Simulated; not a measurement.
GaH3Cl2O: molecular dynamics (part 1 of 3)

System: GaH3Cl2O.
Method: RKS PBE/def2-SVP.

It belongs to a series of runs on one base structure; here: dynamics from the highest image of the converged band.

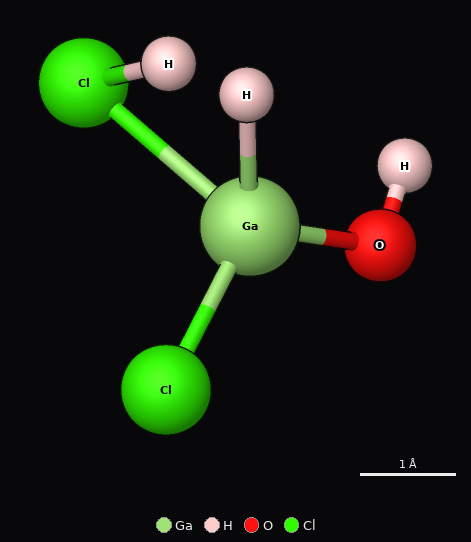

Figure 1. The starting structure (ball-and-stick view, seen at a tilt). Sticks mark near contacts. Bond lengths as drawn: Cl–Ga 2.14 to 2.49 Å, Cl–H 1.54 Å, Ga–H 1.71 Å, Ga–O 1.79 Å and H–O 0.98 Å.

**The input**
```yaml
crystal:
  periodic: [false, false, false]
  atoms:
    - { symbol: Ga, position_ang: [-0.192033, 0.144281, -0.106437] }
    - { symbol: H, position_ang: [-0.181267, -0.355394, 1.53148] }
    - { symbol: O, position_ang: [1.195676, -0.299341, -1.148742] }
    - { symbol: H, position_ang: [2.050177, -0.210154, -0.68678] }
    - { symbol: Cl, position_ang: [-2.166884, 0.21554, -0.939911] }
    - { symbol: Cl, position_ang: [0.282447, 2.181983, 1.242982] }
    - { symbol: H, position_ang: [0.024485, 0.738086, 1.721509] }
basis:
  gaussian: { orbitals: def2-SVP }
hamiltonian:
  xc: pbe
md:
  timestep: 0.5
  n_steps: 200
  ensemble: nve
  temperature: 100.0
  initial_velocities: maxwell_boltzmann
  seed: 11969
```

Run on 2 threads of Arm Neoverse V2, 24 GiB of memory available, shared host.

Launched with:
```bash
dft run input.yaml --threads 2 --pin off --max-ram 3072MiB --backend cpu --events-out ev --progress --plain --runs-dir out
```

**Log**
```
Engine: dft, aarch64-unknown-linux-gnu
Functional definition: PBE
  parameter kappa = 0.804
  parameter beta = 0.06672455060314922
  exchange = pbe_x(kappa = kappa, mu = beta*pi^2/3)
  correlation = pbe_c(beta = beta)
1062 factors; their error is unknown
mean field evaluation 1: about -79477.2135 eV, gradient 6.5e1 eV
mean field evaluation 2: about -79377.6747 eV, gradient 1.9e2 eV
mean field evaluation 4: about -79483.7153 eV, gradient 2.1e1 eV
mean field evaluation 8: about -79484.4313 eV, gradient 1.9e-1 eV
mean field evaluation 16: about -79484.3840 eV, gradient 2.8e-4 eV
mean field -79484.38402487 eV, -2920.9972364634 hartree, gradient 6.0e-5 eV, S^2 0.000000; 0 other end points of the search recorded, 0 dependent functions left out
the calculation of the forces begins
reference -79484.38406179 eV, -2920.9972378202 hartree; 38, 38 occupied and 59, 59 virtual orbitals, 1062 factors
md step     0: t =     0.00 fs  T =   100.0 K  F+E_penalty+E_count = -79484.38402487 eV  E_kin = 0.064630 eV  conserved = -79484.31939487 eV  (27 SCF iters)
these checks for a lower state are left out or cut short: starts, cluster_reference, orbital_swaps, neighbouring_geometries, increment
1062 factors; their error is unknown
mean field -79484.38279635 eV, -2920.9971913163 hartree, gradient 1.0e-5 eV, S^2 0.000000; 0 other end points of the search recorded, 0 dependent functions left out
the calculation of the forces begins
reference -79484.38283330 eV, -2920.9971926740 hartree; 38, 38 occupied and 59, 59 virtual orbitals, 1062 factors
md step     1: t =     0.50 fs  T =    98.1 K  F+E_penalty+E_count = -79484.38279635 eV  E_kin = 0.063425 eV  conserved = -79484.31937171 eV  (32 SCF iters)
[... from here on the SCF iterations and repeated set-up lines of each step are left out, up to the last step ...]
md step     2: t =     1.00 fs  T =    93.2 K  F+E_penalty+E_count = -79484.37955702 eV  E_kin = 0.060240 eV  conserved = -79484.31931725 eV  (32 SCF iters)
md step     3: t =     1.50 fs  T =    86.5 K  F+E_penalty+E_count = -79484.37515019 eV  E_kin = 0.055896 eV  conserved = -79484.31925446 eV  (32 SCF iters)
md step     4: t =     2.00 fs  T =    79.5 K  F+E_penalty+E_count = -79484.37055842 eV  E_kin = 0.051353 eV  conserved = -79484.31920547 eV  (32 SCF iters)
md step     5: t =     2.50 fs  T =    73.3 K  F+E_penalty+E_count = -79484.36654916 eV  E_kin = 0.047364 eV  conserved = -79484.31918521 eV  (32 SCF iters)
md step     6: t =     3.00 fs  T =    68.5 K  F+E_penalty+E_count = -79484.36344103 eV  E_kin = 0.044245 eV  conserved = -79484.31919652 eV  (30 SCF iters)
md step     7: t =     3.50 fs  T =    64.7 K  F+E_penalty+E_count = -79484.36105897 eV  E_kin = 0.041829 eV  conserved = -79484.31922973 eV  (31 SCF iters)
md step     8: t =     4.00 fs  T =    61.3 K  F+E_penalty+E_count = -79484.35888494 eV  E_kin = 0.039619 eV  conserved = -79484.31926617 eV  (31 SCF iters)
md step     9: t =     4.50 fs  T =    57.4 K  F+E_penalty+E_count = -79484.35635510 eV  E_kin = 0.037071 eV  conserved = -79484.31928405 eV  (31 SCF iters)
md step    10: t =     5.00 fs  T =    52.5 K  F+E_penalty+E_count = -79484.35320083 eV  E_kin = 0.033933 eV  conserved = -79484.31926791 eV  (31 SCF iters)
md step    11: t =     5.50 fs  T =    47.1 K  F+E_penalty+E_count = -79484.34968278 eV  E_kin = 0.030464 eV  conserved = -79484.31921834 eV  (31 SCF iters)
md step    12: t =     6.00 fs  T =    42.4 K  F+E_penalty+E_count = -79484.34657390 eV  E_kin = 0.027419 eV  conserved = -79484.31915534 eV  (31 SCF iters)
md step    13: t =     6.50 fs  T =    39.8 K  F+E_penalty+E_count = -79484.34484645 eV  E_kin = 0.025736 eV  conserved = -79484.31911025 eV  (31 SCF iters)
md step    14: t =     7.00 fs  T =    40.4 K  F+E_penalty+E_count = -79484.34519202 eV  E_kin = 0.026084 eV  conserved = -79484.31910815 eV  (31 SCF iters)
md step    15: t =     7.50 fs  T =    44.1 K  F+E_penalty+E_count = -79484.34764153 eV  E_kin = 0.028490 eV  conserved = -79484.31915194 eV  (31 SCF iters)
md step    16: t =     8.00 fs  T =    50.0 K  F+E_penalty+E_count = -79484.35152133 eV  E_kin = 0.032301 eV  conserved = -79484.31922054 eV  (31 SCF iters)
md step    17: t =     8.50 fs  T =    56.5 K  F+E_penalty+E_count = -79484.35577269 eV  E_kin = 0.036490 eV  conserved = -79484.31928259 eV  (28 SCF iters)
md step    18: t =     9.00 fs  T =    62.1 K  F+E_penalty+E_count = -79484.35943171 eV  E_kin = 0.040117 eV  conserved = -79484.31931475 eV  (31 SCF iters)
md step    19: t =     9.50 fs  T =    66.0 K  F+E_penalty+E_count = -79484.36199464 eV  E_kin = 0.042683 eV  conserved = -79484.31931213 eV  (31 SCF iters)
md step    20: t =    10.00 fs  T =    68.4 K  F+E_penalty+E_count = -79484.36350456 eV  E_kin = 0.044218 eV  conserved = -79484.31928685 eV  (30 SCF iters)
md step    21: t =    10.50 fs  T =    69.8 K  F+E_penalty+E_count = -79484.36437328 eV  E_kin = 0.045114 eV  conserved = -79484.31925927 eV  (30 SCF iters)
md step    22: t =    11.00 fs  T =    70.9 K  F+E_penalty+E_count = -79484.36506904 eV  E_kin = 0.045821 eV  conserved = -79484.31924780 eV  (30 SCF iters)
md step    23: t =    11.50 fs  T =    72.0 K  F+E_penalty+E_count = -79484.36582544 eV  E_kin = 0.046563 eV  conserved = -79484.31926207 eV  (30 SCF iters)
md step    24: t =    12.00 fs  T =    73.0 K  F+E_penalty+E_count = -79484.36648642 eV  E_kin = 0.047186 eV  conserved = -79484.31930027 eV  (30 SCF iters)
md step    25: t =    12.50 fs  T =    73.0 K  F+E_penalty+E_count = -79484.36654139 eV  E_kin = 0.047194 eV  conserved = -79484.31934711 eV  (30 SCF iters)
md step    26: t =    13.00 fs  T =    71.1 K  F+E_penalty+E_count = -79484.36535689 eV  E_kin = 0.045977 eV  conserved = -79484.31937956 eV  (30 SCF iters)
md step    27: t =    13.50 fs  T =    66.8 K  F+E_penalty+E_count = -79484.36253576 eV  E_kin = 0.043162 eV  conserved = -79484.31937338 eV  (30 SCF iters)
md step    28: t =    14.00 fs  T =    60.3 K  F+E_penalty+E_count = -79484.35828121 eV  E_kin = 0.038966 eV  conserved = -79484.31931551 eV  (29 SCF iters)
md step    29: t =    14.50 fs  T =    53.2 K  F+E_penalty+E_count = -79484.35358384 eV  E_kin = 0.034369 eV  conserved = -79484.31921451 eV  (29 SCF iters)
md step    30: t =    15.00 fs  T =    47.9 K  F+E_penalty+E_count = -79484.35007163 eV  E_kin = 0.030968 eV  conserved = -79484.31910359 eV  (29 SCF iters)
md step    31: t =    15.50 fs  T =    47.1 K  F+E_penalty+E_count = -79484.34949051 eV  E_kin = 0.030461 eV  conserved = -79484.31902906 eV  (29 SCF iters)
md step    32: t =    16.00 fs  T =    52.6 K  F+E_penalty+E_count = -79484.35299952 eV  E_kin = 0.033973 eV  conserved = -79484.31902652 eV  (29 SCF iters)
md step    33: t =    16.50 fs  T =    64.3 K  F+E_penalty+E_count = -79484.36063387 eV  E_kin = 0.041533 eV  conserved = -79484.31910066 eV  (28 SCF iters)
md step    34: t =    17.00 fs  T =    80.5 K  F+E_penalty+E_count = -79484.37124135 eV  E_kin = 0.052020 eV  conserved = -79484.31922158 eV  (30 SCF iters)
md step    35: t =    17.50 fs  T =    98.4 K  F+E_penalty+E_count = -79484.38293896 eV  E_kin = 0.063597 eV  conserved = -79484.31934165 eV  (30 SCF iters)
md step    36: t =    18.00 fs  T =   115.1 K  F+E_penalty+E_count = -79484.39383807 eV  E_kin = 0.074417 eV  conserved = -79484.31942109 eV  (28 SCF iters)
md step    37: t =    18.50 fs  T =   128.8 K  F+E_penalty+E_count = -79484.40266879 eV  E_kin = 0.083227 eV  conserved = -79484.31944205 eV  (30 SCF iters)
md step    38: t =    19.00 fs  T =   138.7 K  F+E_penalty+E_count = -79484.40906315 eV  E_kin = 0.089652 eV  conserved = -79484.31941131 eV  (31 SCF iters)
md step    39: t =    19.50 fs  T =   145.6 K  F+E_penalty+E_count = -79484.41346241 eV  E_kin = 0.094112 eV  conserved = -79484.31935071 eV  (30 SCF iters)
md step    40: t =    20.00 fs  T =   150.9 K  F+E_penalty+E_count = -79484.41678442 eV  E_kin = 0.097499 eV  conserved = -79484.31928530 eV  (30 SCF iters)
md step    41: t =    20.50 fs  T =   156.0 K  F+E_penalty+E_count = -79484.42003420 eV  E_kin = 0.100801 eV  conserved = -79484.31923369 eV  (30 SCF iters)
md step    42: t =    21.00 fs  T =   162.2 K  F+E_penalty+E_count = -79484.42400979 eV  E_kin = 0.104807 eV  conserved = -79484.31920315 eV  (30 SCF iters)
md step    43: t =    21.50 fs  T =   170.2 K  F+E_penalty+E_count = -79484.42918728 eV  E_kin = 0.109999 eV  conserved = -79484.31918854 eV  (30 SCF iters)
md step    44: t =    22.00 fs  T =   180.5 K  F+E_penalty+E_count = -79484.43580090 eV  E_kin = 0.116626 eV  conserved = -79484.31917532 eV  (30 SCF iters)
md step    45: t =    22.50 fs  T =   193.3 K  F+E_penalty+E_count = -79484.44406480 eV  E_kin = 0.124916 eV  conserved = -79484.31914882 eV  (30 SCF iters)
md step    46: t =    23.00 fs  T =   209.4 K  F+E_penalty+E_count = -79484.45440633 eV  E_kin = 0.135303 eV  conserved = -79484.31910337 eV  (30 SCF iters)
md step    47: t =    23.50 fs  T =   229.8 K  F+E_penalty+E_count = -79484.46754425 eV  E_kin = 0.148490 eV  conserved = -79484.31905382 eV  (29 SCF iters)
md step    48: t =    24.00 fs  T =   255.6 K  F+E_penalty+E_count = -79484.48425581 eV  E_kin = 0.165218 eV  conserved = -79484.31903777 eV  (29 SCF iters)
md step    49: t =    24.50 fs  T =   287.4 K  F+E_penalty+E_count = -79484.50481811 eV  E_kin = 0.185717 eV  conserved = -79484.31910141 eV  (29 SCF iters)
md step    50: t =    25.00 fs  T =   323.5 K  F+E_penalty+E_count = -79484.52833917 eV  E_kin = 0.209066 eV  conserved = -79484.31927329 eV  (28 SCF iters)
md step    51: t =    25.50 fs  T =   360.3 K  F+E_penalty+E_count = -79484.55238531 eV  E_kin = 0.232850 eV  conserved = -79484.31953483 eV  (29 SCF iters)
md step    52: t =    26.00 fs  T =   392.3 K  F+E_penalty+E_count = -79484.57334086 eV  E_kin = 0.253538 eV  conserved = -79484.31980246 eV  (29 SCF iters)
md step    53: t =    26.50 fs  T =   414.4 K  F+E_penalty+E_count = -79484.58773848 eV  E_kin = 0.267802 eV  conserved = -79484.31993632 eV  (30 SCF iters)
md step    54: t =    27.00 fs  T =   424.8 K  F+E_penalty+E_count = -79484.59435941 eV  E_kin = 0.274561 eV  conserved = -79484.31979794 eV  (30 SCF iters)
md step    55: t =    27.50 fs  T =   428.3 K  F+E_penalty+E_count = -79484.59615481 eV  E_kin = 0.276786 eV  conserved = -79484.31936851 eV  (28 SCF iters)
md step    56: t =    28.00 fs  T =   435.4 K  F+E_penalty+E_count = -79484.60023804 eV  E_kin = 0.281380 eV  conserved = -79484.31885796 eV  (28 SCF iters)
md step    57: t =    28.50 fs  T =   457.9 K  F+E_penalty+E_count = -79484.61456011 eV  E_kin = 0.295935 eV  conserved = -79484.31862557 eV  (28 SCF iters)
md step    58: t =    29.00 fs  T =   500.9 K  F+E_penalty+E_count = -79484.64263215 eV  E_kin = 0.323757 eV  conserved = -79484.31887509 eV  (29 SCF iters)
md step    59: t =    29.50 fs  T =   558.9 K  F+E_penalty+E_count = -79484.68064267 eV  E_kin = 0.361201 eV  conserved = -79484.31944128 eV  (29 SCF iters)
md step    60: t =    30.00 fs  T =   618.8 K  F+E_penalty+E_count = -79484.71987299 eV  E_kin = 0.399917 eV  conserved = -79484.31995616 eV  (29 SCF iters)
md step    61: t =    30.50 fs  T =   668.4 K  F+E_penalty+E_count = -79484.75213267 eV  E_kin = 0.431965 eV  conserved = -79484.32016791 eV  (28 SCF iters)
md step    62: t =    31.00 fs  T =   701.9 K  F+E_penalty+E_count = -79484.77370590 eV  E_kin = 0.453652 eV  conserved = -79484.32005418 eV  (28 SCF iters)
md step    63: t =    31.50 fs  T =   721.4 K  F+E_penalty+E_count = -79484.78595141 eV  E_kin = 0.466222 eV  conserved = -79484.31972980 eV  (29 SCF iters)
md step    64: t =    32.00 fs  T =   734.0 K  F+E_penalty+E_count = -79484.79368983 eV  E_kin = 0.474356 eV  conserved = -79484.31933365 eV  (29 SCF iters)
md step    65: t =    32.50 fs  T =   749.0 K  F+E_penalty+E_count = -79484.80303353 eV  E_kin = 0.484049 eV  conserved = -79484.31898476 eV  (29 SCF iters)
md step    66: t =    33.00 fs  T =   774.6 K  F+E_penalty+E_count = -79484.81943231 eV  E_kin = 0.500650 eV  conserved = -79484.31878237 eV  (28 SCF iters)
md step    67: t =    33.50 fs  T =   815.8 K  F+E_penalty+E_count = -79484.84603523 eV  E_kin = 0.527227 eV  conserved = -79484.31880803 eV  (28 SCF iters)
md step    68: t =    34.00 fs  T =   871.6 K  F+E_penalty+E_count = -79484.88241019 eV  E_kin = 0.563304 eV  conserved = -79484.31910615 eV  (29 SCF iters)
md step    69: t =    34.50 fs  T =   935.0 K  F+E_penalty+E_count = -79484.92394914 eV  E_kin = 0.604306 eV  conserved = -79484.31964296 eV  (29 SCF iters)
md step    70: t =    35.00 fs  T =   993.9 K  F+E_penalty+E_count = -79484.96258569 eV  E_kin = 0.642330 eV  conserved = -79484.32025534 eV  (29 SCF iters)
md step    71: t =    35.50 fs  T =  1035.0 K  F+E_penalty+E_count = -79484.98954344 eV  E_kin = 0.668917 eV  conserved = -79484.32062675 eV  (29 SCF iters)
md step    72: t =    36.00 fs  T =  1051.9 K  F+E_penalty+E_count = -79485.00024645 eV  E_kin = 0.679846 eV  conserved = -79484.32040069 eV  (30 SCF iters)
md step    73: t =    36.50 fs  T =  1051.9 K  F+E_penalty+E_count = -79484.99936466 eV  E_kin = 0.679839 eV  conserved = -79484.31952543 eV  (30 SCF iters)
md step    74: t =    37.00 fs  T =  1055.6 K  F+E_penalty+E_count = -79485.00084826 eV  E_kin = 0.682260 eV  conserved = -79484.31858835 eV  (29 SCF iters)
md step    75: t =    37.50 fs  T =  1083.7 K  F+E_penalty+E_count = -79485.01886611 eV  E_kin = 0.700424 eV  conserved = -79484.31844220 eV  (28 SCF iters)
md step    76: t =    38.00 fs  T =  1139.3 K  F+E_penalty+E_count = -79485.05557931 eV  E_kin = 0.736345 eV  conserved = -79484.31923433 eV  (30 SCF iters)
md step    77: t =    38.50 fs  T =  1205.1 K  F+E_penalty+E_count = -79485.09909468 eV  E_kin = 0.778874 eV  conserved = -79484.32022038 eV  (30 SCF iters)
md step    78: t =    39.00 fs  T =  1258.5 K  F+E_penalty+E_count = -79485.13406398 eV  E_kin = 0.813394 eV  conserved = -79484.32066984 eV  (30 SCF iters)
md step    79: t =    39.50 fs  T =  1287.7 K  F+E_penalty+E_count = -79485.15268942 eV  E_kin = 0.832222 eV  conserved = -79484.32046788 eV  (30 SCF iters)
md step    80: t =    40.00 fs  T =  1295.4 K  F+E_penalty+E_count = -79485.15714381 eV  E_kin = 0.837235 eV  conserved = -79484.31990869 eV  (29 SCF iters)
md step    81: t =    40.50 fs  T =  1293.9 K  F+E_penalty+E_count = -79485.15556312 eV  E_kin = 0.836248 eV  conserved = -79484.31931537 eV  (30 SCF iters)
md step    82: t =    41.00 fs  T =  1296.9 K  F+E_penalty+E_count = -79485.15704898 eV  E_kin = 0.838156 eV  conserved = -79484.31889271 eV  (30 SCF iters)
md step    83: t =    41.50 fs  T =  1314.4 K  F+E_penalty+E_count = -79485.16822752 eV  E_kin = 0.849479 eV  conserved = -79484.31874862 eV  (29 SCF iters)
md step    84: t =    42.00 fs  T =  1349.9 K  F+E_penalty+E_count = -79485.19134581 eV  E_kin = 0.872408 eV  conserved = -79484.31893769 eV  (29 SCF iters)
md step    85: t =    42.50 fs  T =  1398.6 K  F+E_penalty+E_count = -79485.22338628 eV  E_kin = 0.903933 eV  conserved = -79484.31945344 eV  (29 SCF iters)
md step    86: t =    43.00 fs  T =  1448.5 K  F+E_penalty+E_count = -79485.25635778 eV  E_kin = 0.936197 eV  conserved = -79484.32016095 eV  (29 SCF iters)
md step    87: t =    43.50 fs  T =  1483.8 K  F+E_penalty+E_count = -79485.27971291 eV  E_kin = 0.958986 eV  conserved = -79484.32072654 eV  (29 SCF iters)
md step    88: t =    44.00 fs  T =  1493.1 K  F+E_penalty+E_count = -79485.28570014 eV  E_kin = 0.965013 eV  conserved = -79484.32068750 eV  (29 SCF iters)
md step    89: t =    44.50 fs  T =  1479.6 K  F+E_penalty+E_count = -79485.27613430 eV  E_kin = 0.956295 eV  conserved = -79484.31983905 eV  (29 SCF iters)
md step    90: t =    45.00 fs  T =  1463.6 K  F+E_penalty+E_count = -79485.26465557 eV  E_kin = 0.945925 eV  conserved = -79484.31873092 eV  (28 SCF iters)
```

The PBE/def2-SVP dynamics run behind this (7 atoms in its input) took 5 min of wall time on 2 threads of Arm Neoverse V2. The machine was shared with other jobs. The program was a development build.
